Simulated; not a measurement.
```
CELL_PARAMETERS angstrom
3.05178 0.00000 0.00000
-1.52589 2.64292 0.00000
0.00000 0.00000 6.92306
ATOMIC_POSITIONS crystal
Hf 0.00000 0.00000 0.00000
Al 0.00000 0.00000 0.50000
B 0.33333 0.66667 0.26463
B 0.33333 0.66667 0.73537
B 0.66667 0.33333 0.26463
B 0.66667 0.33333 0.73537
```

Space group P6/mmm; a structure generated by program, which may or may not match a known phase; computed pressure about −2 GPa in this cell; computed without spin polarisation.

Level of theory: DFT r2SCAN, scalar-relativistic, plane waves, PAW.

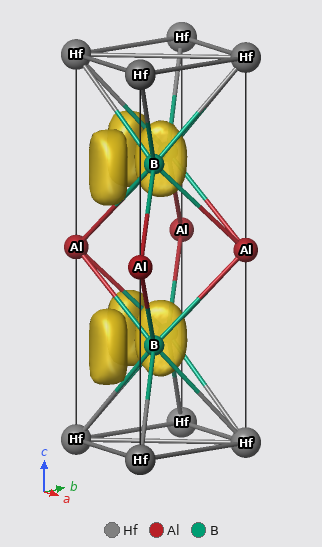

HfAlB₄. Isosurface of the electron localisation function at 0.75 (yellow), seen slightly off an axis. Only the valence region is drawn (cores and ρ < 0.01 e/Å³ removed). Sticks mark near contacts.

Core electrons are frozen (PAW), and the valence fields are smoothed inside the atomic spheres.

Q: Identify the bonds, lone pairs and shells in this picture.

A: The surface consists of six regions between bonded B–B atoms, counted in one cell of 6 atoms. Any copies at cell faces, edges or corners count once.

Values along some short contacts:
B–B (1.76 Å): the ELF peaks at about 0.90 between the atoms. Al–B (2.40 Å): the ELF peaks at about 0.65 in the valence shell of B, 0.9 Å from its nucleus, and is about 0.60 at the midpoint.

Q: What Bader charges does the calculation give?

A: Electrons move from Hf and Al towards B. Bader charges: Hf +1.57, Al +2.35 and B −0.98 e.

Time and hardware: the r2SCAN single point behind this (6 atoms in its input) needed 20 s on 4 threads of Arm Neoverse V2, with a peak memory of 0.59 GiB. The command was `dft run input.yaml --threads 4 --pin off --max-ram 8192MiB --backend cpu --events-out ev --progress --plain --runs-dir out`. The host was shared, so the time is rough. The program was a development build.
